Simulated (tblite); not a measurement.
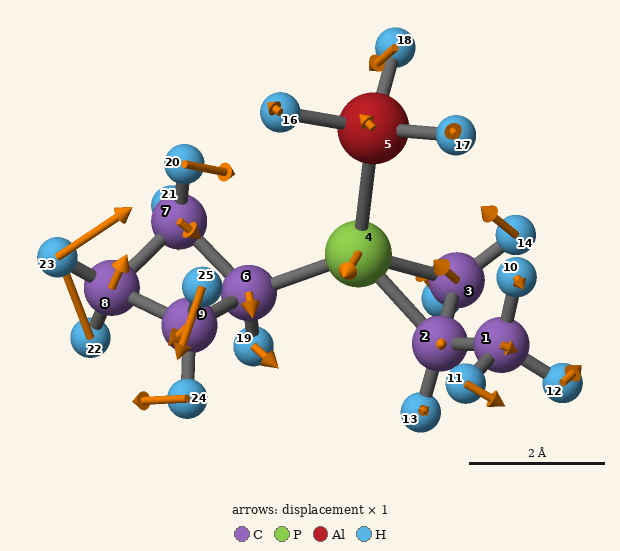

This is a relaxation of C₇H₁₆AlP. The starting structure is drawn; orange arrows show the displacements, at their true length. The two geometries are superimposed by the best rigid fit.

The picture is a ball-and-stick view, seen at a tilt.

These are results of tblite 0.8.0, GFN2-xTB geometry optimisation, gas phase, not measurements. 

**What happened in the run?**

The energy falls by 1.077 eV in 221 geometry steps. The atom that moves furthest after the best rigid fit is an H atom (1.48 Å). By element the largest moves are H 1.48 Å, P 0.85 Å, C 0.66 Å, Al 0.33 Å. Among the contacts that change: Al–P 2.278 → 2.488 Å, C–P 1.801 → 1.853 Å, Al–H 1.605 → 1.567 Å, C–H 1.122 → 1.088 Å. Bond angles that change, for instance: C–P–Al 113.7° → 84.4°, C–P–C 121.2° → 100.1°, P–Al–H 112.2° → 93.5°. Among other motions, torsion angles change about C–C by about 50°, C–C by about 50°, C–C by about 45°.
